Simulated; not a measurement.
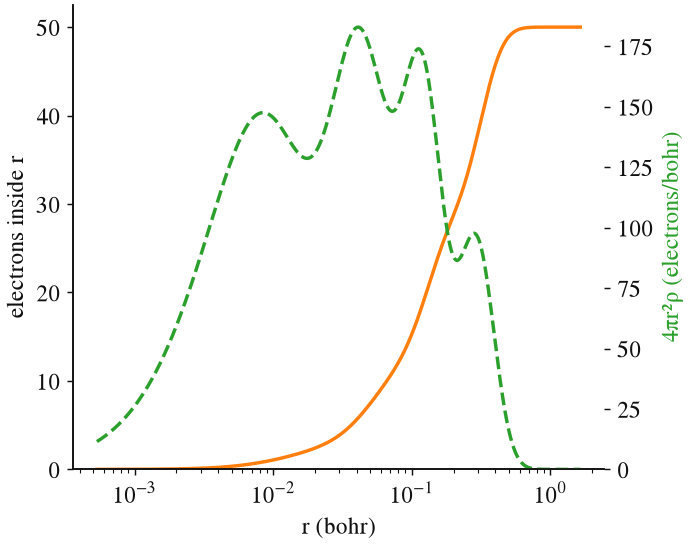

The plutonium ion Pu⁴⁴⁺; electrons: [Kr] 4d10 4f4 (open shells shared over both j by 2j + 1). Level of theory: Dirac Kohn-Sham, PBE, spin-unpolarised, spherical densities, point nucleus. Computed with the in-house radial solver.

```
Z 94
configuration [Kr] 4d10 4f4 5s0 5p0
relativity Dirac
functional pbe,pbe
spin unpolarised
j_filling average
nucleus point
c 137.035999084
```

The plot shows the number of electrons inside radius r (solid) and the radial density 4πr²ρ (dashed).

Describe it and give its main numbers.

Answer. The count levels off at 50 electrons. Half of them lie within 0.162 bohr, 90 % within 0.388 bohr and 99 % within 0.552 bohr. The radial density has minima at 0.0175, 0.0726 and 0.212 bohr, where the count stands at 2.1, 11.0 and 29.8; these part the shells that the density resolves.

Timing: the run behind this took 0.18 s (wall time) on one thread (processor not recorded).
